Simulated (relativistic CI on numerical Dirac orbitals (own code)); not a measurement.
```
atom Ti  Z=22  charge=2  electrons=20
nucleus A=48  rms_radius_fm=3.5921
hamiltonian dirac-coulomb  breit=on  qed=on  c_scale=1
orbitals kli  potential=per-configuration
slater_scale 0.7
correlation none
mixing on
configurations
  [Ar] 3d2
  [He] 2s2 2p5 3s2 3p6 3d3
end
absorption L2,3 T=300 lorentz=0.4 gauss=0.3
crystal_field Td 10Dq=-6850
```

Launched with (the task file carries these settings):
```bash
python run_levels.py task.json out
```

Multiplet model: relativistic Dirac–Coulomb–Breit theory, one configuration a step, Slater integrals scaled by 0.7, 300 K, Voigt broadening (Lorentzian 0.4 eV, Gaussian 0.3 eV full widths), computed with a radial Dirac CI code.

The L₂,₃ X-ray absorption spectrum that results, with the strongest transitions as sticks:

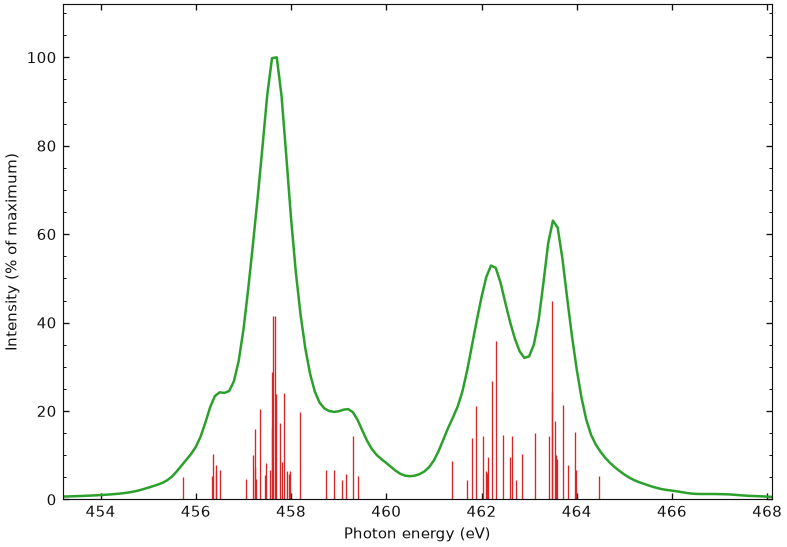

The main maxima lie at 457.7 eV (100), 459.2 eV (20), 462.2 eV (53) and 463.5 eV (63), heights in % of the largest; the centroid is at 460.1 eV. The ground state has S = 1.00.

Caveat: free-ion energies, so absolute edge positions are off by a few eV from solids.
